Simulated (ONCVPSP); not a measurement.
**Pseudopotential generation for Bi**

Bismuth (Bi, Z = 83), core [Xe] 4f14, reference valence 5d10 6s1 6p4, valence charge 15. Level asked for: ONCV potential, PBEsol, scalar-relativistic, made with ONCVPSP 4.0.1.

## The input
```
# ATOM AND REFERENCE CONFIGURATION
# atsym  z   nc   nv     iexc    psfile
  Bi 83.00   12    3  -116133      upf
#
#   n    l    f
    1    0    2.00
    2    0    2.00
    2    1    6.00
    3    0    2.00
    3    1    6.00
    3    2   10.00
    4    0    2.00
    4    1    6.00
    4    2   10.00
    4    3   14.00
    5    0    2.00
    5    1    6.00
    5    2   10.00
    6    0    1.00
    6    1    4.00
#
# PSEUDOPOTENTIAL AND OPTIMIZATION
# lmax
    2
#
#   l,   rc,      ep,       ncon, nbas, qcut
    0    1.45    0.00    5    9    5.10
    1    2.60    0.00    4    7    3.20
    2    1.50    0.00    5    9   10.10
#
# LOCAL POTENTIAL
# lloc, lpopt,  rc(5),   dvloc0
    4    5    1.45   -1.00
#
# VANDERBILT-KLEINMAN-BYLANDER PROJECTORs
# l, nproj, debl
    0    1    2.90
    1    2    3.00
    2    2    2.70
#
# MODEL CORE CHARGE
# icmod, fcfact, rcfact
    0    0.00    0.00
#
# LOG DERIVATIVE ANALYSIS
# epsh1, epsh2, depsh
   -3.00    5.00    0.02
#
# OUTPUT GRID
# rlmax, drl
    6.00    0.01
#
# TEST CONFIGURATIONS
# ncnf
    4
# nvcnf
#   n    l    f
    3
    5    2   10.00
    6    0    2.00
    6    1    3.00
#
    3
    5    2   10.00
    6    0    2.00
    6    1    2.00
#
    3
    5    2   10.00
    6    0    2.00
    6    1    1.00
#
    3
    5    2   10.00
    6    0    0.00
    6    1    5.00
#
```

Hardware: 1 CPU thread, shared host.

Launched with:
```bash
oncvpsp.x < Bi.dat > Bi.out
```

## Output (extracts)
```
ONCVPSP  (Optimized Norm-Conservinng Vanderbilt PSeudopotential)
scalar-relativistic version 4.0.1

#   n    l    f        energy (Ha)
    1    0    2.00    -3.3316826E+03
    2    0    2.00    -5.9867041E+02
    2    1    6.00    -5.1206106E+02
    3    0    2.00    -1.4455442E+02
    3    1    6.00    -1.1981919E+02
    3    2   10.00    -9.5000136E+01
    4    0    2.00    -3.3215875E+01
    4    1    6.00    -2.5113071E+01
    4    2   10.00    -1.5862530E+01
    4    3   14.00    -5.6742456E+00
    5    0    2.00    -5.8638882E+00
    5    1    6.00    -3.5855316E+00
    5    2   10.00    -1.0540404E+00
    6    0    1.00    -5.7201032E-01
    6    1    4.00    -1.9373304E-01

Reference configufation results
  iterations    20
  all-electron total energy (Ha)   -2.15246976D+04

Begin loop to  construct optimized pseudo wave functions
and semi-local pseudopoentials for all angular momenta

Calculating optimized projector #   1

 for l=   0

    Fraction of norm inside rc  0.142074
    Optimizing pswf for qcut=   5.10 a_B^-1,  ecut=  12.98 Ha

optimize: ERROR ps0norm > uunorm, code will stop
```

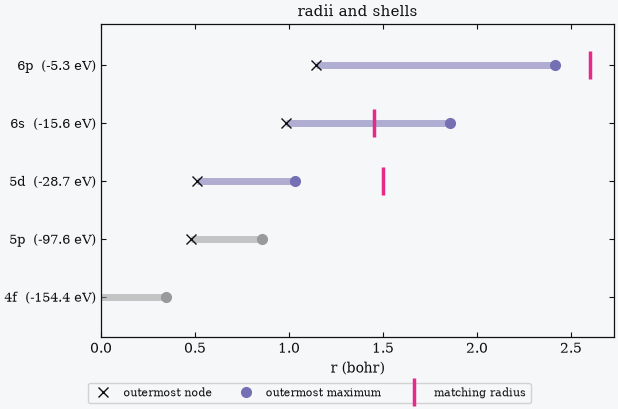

Fig. 1: Outer shells of the all-electron reference atom: each bar runs from the outermost node (or the nucleus) to the outermost maximum of u(r); the tick is the radius chosen for the pseudo-wave. Shells without a tick have no pseudo-wave of their own. Levels, nodes and maxima are from ld1.x, scalar-relativistic.

- Radii against the shells: 5d: 1.50 bohr, outside the maximum; 6s: 1.45 bohr, between node and maximum; 6p: 2.60 bohr, outside the maximum.

## What the run reported

- outcome: ended with an error

## Diagnosis

The generator stopped with the message “optimize: ERROR ps0norm > uunorm, code will stop”. In words: the continuity conditions at rc already need more norm inside rc than the all-electron wave has, so norm conservation cannot be met. It was at work on the s channel when it stopped.

Cost: the ONCVPSP run behind this lasted 0.26 s of wall time on one thread (processor not recorded).
